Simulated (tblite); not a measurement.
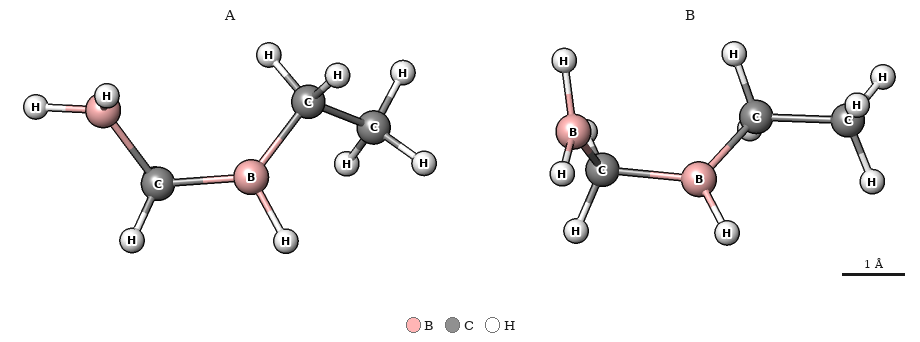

Two geometries of C3H10B2, drawn at one scale. One is the start of a relaxation, the other its converged end. A ball-and-stick model, seen from a free direction.

These are results of GFN2-xTB geometry optimisation, gas phase (tblite), not measurements. 

Question: Which geometry has the lower energy?

Answer: Structure B is the relaxed one. The energy falls by 78.8 kJ/mol in 172 geometry steps. The atom that moves furthest after the best rigid fit is an H atom (2.00 Å). By element the largest moves are H 2.00 Å, C 0.97 Å, B 0.76 Å. Near-neighbour distances that change, for instance: C–H 1.134 → 1.089 Å, B–C 1.597 → 1.564 Å, B–H 1.201 → 1.170 Å, B–C 1.590 → 1.579 Å. Among the angles between lasting bonds that change: C–B–H 113.3° → 120.3°, H–C–H 111.7° → 104.7°, C–B–H 114.7° → 120.8°.

Cost: the GFN2-xTB geometry optimisation behind this (15 atoms in its input) needed 0.71 s (wall time) on one thread of Arm Neoverse V1, with a peak memory of 0.18 GiB. The host was shared, so the time is rough.
